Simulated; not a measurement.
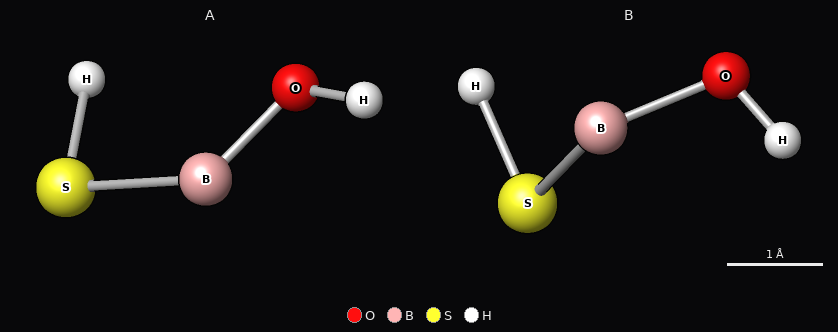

Two geometries of BH₂SO (multiplicity 2), drawn at one scale. One is the start of a relaxation, the other its converged end. Style: ball-and-stick. Shown at a tilt.

All numbers below come from an electronic-structure code, UKS PBE-D4/def2-SVP. (collinear spin; force threshold 0.015 eV/Å; at most 40 steps)

Which one is relaxed?

Structure A is the relaxed one. The run was meant to prepare an end point of a later path (torsion) calculation, from a guessed geometry; whether the relaxed structure still is that end point isn't judged here. The energy falls by 116.8 kJ/mol in 10 geometry steps. Largest force component: 3 eV/Å at the start, 0.0041 eV/Å at the end. The largest move after the best rigid fit is that of the B atom, 0.64 Å. By element the largest moves are B 0.64 Å, S 0.53 Å, H 0.48 Å, O 0.24 Å. Some distances before and after: B–O 1.435 → 1.352 Å, B–S 1.855 → 1.793 Å, H–S 1.422 → 1.375 Å, H–O 0.936 → 0.974 Å. Bond angles that change, for instance: O–B–S 118.2° → 125.6°, B–O–H 106.5° → 113.0°, B–S–H 93.0° → 97.7°. Among other motions, groups turn about B–O by about 90°, B–S by about 90°.

Run time: the PBE-D4/def2-SVP relaxation behind this (5 atoms in its input) took 20 s of wall time on one thread of Arm Neoverse V2. The command was `dft run input.yaml --threads 1 --pin off --max-ram 2048MiB --backend cpu --events-out ev --progress --plain --runs-dir out`. The host was shared, and the program was a development build.
